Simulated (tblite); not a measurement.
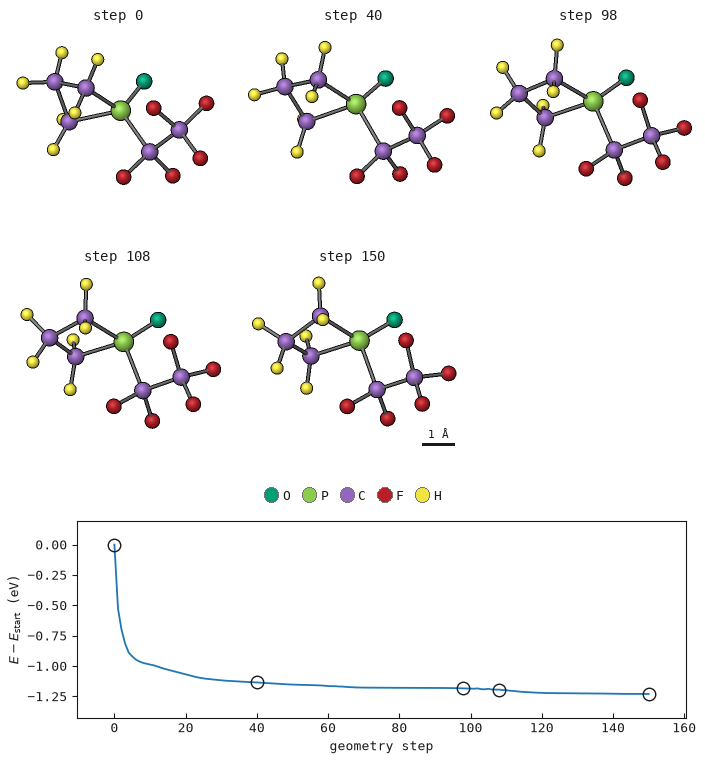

Frames of a relaxation of C5H6F5OP, marked on the history of the run. The picture is a ball-and-stick view, seen from a free direction.

These are results of GFN2-xTB geometry optimisation, gas phase in tblite, not measurements. 

Q: Describe the path.

A: The atom that moves furthest after the best rigid fit is an H atom (1.69 Å). By element the largest moves are H 1.69 Å, F 0.97 Å, C 0.71 Å, O 0.56 Å, P 0.38 Å. Near-neighbour distances that change, for instance: C–P 1.820 → 1.894 Å, C–F 1.389 → 1.322 Å, C–P 1.784 → 1.843 Å, C–C 1.502 → 1.546 Å. Among the angles between lasting bonds that change: C–P–C 118.0° → 104.0°, P–C–H 108.8° → 119.8°, O–P–C 115.2° → 125.4°. Among other motions, torsion angles change about C–P by about 55°, C–C by about 55°, C–C by about 55°. Over 150 geometry steps the energy falls by 1.230 eV. From step 0 to 40: an H atom moves most (0.59 Å), energy −1.135 eV. From step 40 to 98: an H atom moves most (0.66 Å), energy −0.048 eV. From step 98 to 108: an H atom moves most (0.33 Å), energy −0.011 eV. From step 108 to 150: an H atom moves most (0.37 Å), energy −0.036 eV.

| step | E − E(0), eV |
| --- | --- |
| 0 | 0.0000 |
| 1 | -0.5263 |
| 2 | -0.7021 |
| 3 | -0.8145 |
| 4 | -0.8886 |
| 5 | -0.9203 |
| 6 | -0.9465 |
| 7 | -0.9621 |
| 8 | -0.9735 |
| 9 | -0.9809 |
| 10 | -0.9871 |
| 17 | -1.0449 |
| 25 | -1.1019 |
| 32 | -1.1220 |
| 39 | -1.1335 |
| 47 | -1.1480 |
| 54 | -1.1559 |
| 62 | -1.1658 |
| 69 | -1.1771 |
| 76 | -1.1789 |
| 84 | -1.1796 |
| 91 | -1.1804 |
| 98 | -1.1829 |
| 106 | -1.1934 |
| 113 | -1.2080 |
| 121 | -1.2222 |
| 128 | -1.2240 |
| 135 | -1.2253 |
| 143 | -1.2292 |
| 150 | -1.2297 |
